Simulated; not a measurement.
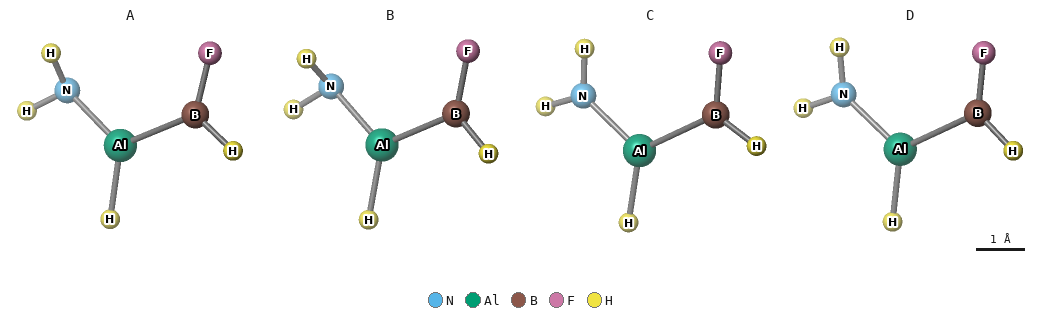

4 geometries from one relaxation of AlBNH$_{4}$F, in shuffled order. A ball-and-stick model, seen at a tilt.

The run was meant to prepare an end point of a later path (inversion) calculation, from a guessed geometry; whether the relaxed structure still is that end point isn't judged here.

Computed with RKS PBE0/def2-SVP. Settings: no spin polarisation; force threshold 0.015 eV/Å; at most 40 steps.

Order the frames from highest to lowest energy.

B, A, D, C. They are steps 0, 1, 3, 9, at +0.612 eV, +0.324 eV, +0.108 eV relative to the last. Over 8 accepted moves (9 points after the start) the energy falls by 0.612 eV. The largest force component goes from 2.3 to 0.0053 eV/Å. The line search rejected the trial step at point 4 of the run, counted from 0. The atom that moves furthest after the best rigid fit is an H atom (0.55 Å). Largest moves by element: H 0.55 Å, N 0.34 Å, F 0.17 Å, Al 0.13 Å, B 0.08 Å. Among the contacts that change: Al–B 2.061 → 2.164 Å, Al–N 1.843 → 1.778 Å, H–N 1.078 → 1.015 Å, B–F 1.371 → 1.330 Å. Bond angles that change, for instance: Al–N–H 109.9° → 125.6°, Al–N–H 110.2° → 124.8°, Al–B–H 117.7° → 126.2°. Cost: 42 s on 1 thread of Intel(R) Xeon(R) Processor @ 2.70GHz, on a shared host, peak memory 0.16 GiB.
